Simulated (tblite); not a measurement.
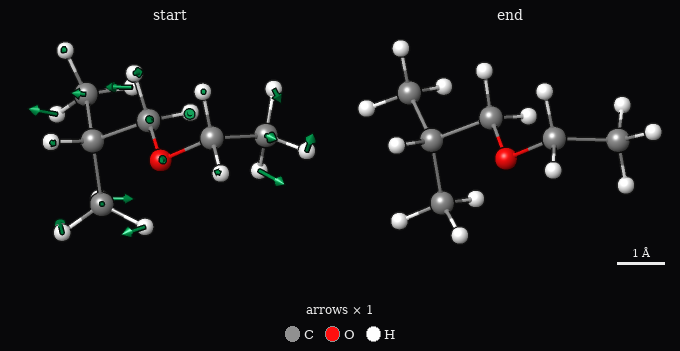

The structure of C6H14O before (left) and after (right) a relaxation, at one scale. The green arrows give the displacements, at their true length.

Style: ball-and-stick. Shown from a free direction.

These are results of GFN2-xTB geometry optimisation, gas phase (tblite 0.8.0), not measurements. 

Question: What changed between the two?

Answer: The largest moves after the best rigid fit, 0.89 Å, are those of H atoms. By element the largest moves are H 0.89 Å, C 0.38 Å, O 0.23 Å. Among the contacts that change: C–H 1.135 → 1.093 Å, C–C 1.490 → 1.528 Å, C–H 1.115 → 1.086 Å, C–O 1.382 → 1.407 Å. Bond angles that change, for instance: C–O–C 107.4° → 114.9°, C–C–H 103.1° → 110.0°, C–C–H 114.7° → 109.4°. Among other motions, groups turn about C–C by about 55°, C–C by about 25°. After 89 geometry steps the energy has fallen by 0.798 eV.

Timing: the GFN2-xTB geometry optimisation behind this (21 atoms in its input) took 0.38 s on one thread of Intel Xeon 6975P-C, with a peak memory of 0.18 GiB. The host was shared with other jobs, which can slow a run.
